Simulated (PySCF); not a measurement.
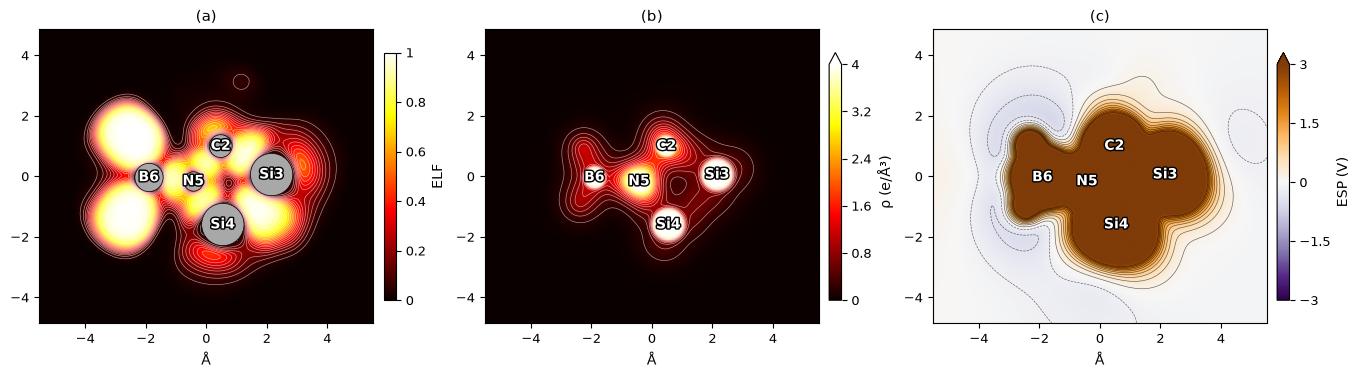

Figure. C₂H₁₃BN₂Si₂. (a) electron localisation function; (b) electron density; (c) electrostatic potential on the plane of atoms C2, N5 and B6. Grey discs cover the atomic cores in the ELF map.

Geometry: GFN2-xTB.

Theory: PBE0/pcSseg-1, SCF density, gas phase, non-relativistic in PySCF.

The calculation's input:

```
{"job": {"kind": "nmr", "xc": "PBE0", "basis": "pcSseg-1"}, "charge": 0, "multiplicity": 1}
C     -0.976760     1.367317    -0.833991
C     -0.792917    -0.145556    -0.908977
Si    -2.231264    -1.177356    -0.133363
Si    -0.357099    -1.730525     1.095037
N      0.300725    -0.630969    -0.050651
B      1.706368    -0.216953    -0.254407
N      1.922694     1.122958     0.804440
H     -1.840527     1.663501    -1.426358
H     -0.104071     1.889770    -1.227595
H     -1.148289     1.677909     0.197071
H     -0.572795    -0.400249    -1.953860
H     -2.883530    -2.056980    -1.112042
H     -3.302387    -0.302730     0.374883
H     -0.200205    -1.255732     2.497321
H      0.202906    -3.090838     1.085563
H      1.944237     0.220349    -1.336195
H      2.495293    -1.010136     0.156048
H      1.266682     1.842693     0.523915
H      1.688983     0.783460     1.729408
H      2.876808     1.460743     0.770716
```

Command:

```sh
OMP_NUM_THREADS=1 python probes_run.py task.json out
```

### What does the map show?

- The section cuts through C, Si, N and B sites.
- C–N (1.47 Å): ρ is about 1.8 e/Å³ halfway; the ELF peaks at about 0.90 between the atoms, as expected for localised, covalent bonding.
- B–N (1.48 Å): the density is about 1.6 e/Å³ at the midpoint; the ELF peaks at about 0.95 between the atoms, as expected for a shared but strongly polarised pair.
- Si–N (1.72 Å): the density is about 1.1 e/Å³ at the midpoint; the ELF peaks at about 0.90 between the atoms (a shared but strongly polarised pair).
- C–Si (1.93 Å): ρ is about 0.89 e/Å³ halfway; the ELF peaks at about 0.95 between the atoms (a shared electron pair).
- Si–Si (2.31 Å): ρ is about 0.61 e/Å³ halfway; the ELF peaks at about 0.95 between the atoms: a covalent bond.
- Outside the dense part of the molecule the potential is most negative (−0.6 V) near H16, which lies off the plane.

The PBE0/pcSseg-1 NMR shielding run behind this (20 atoms in its input) took 73 s (wall time) on one thread of Arm Neoverse N1, with a peak memory of 0.83 GiB. The host was shared with other jobs.
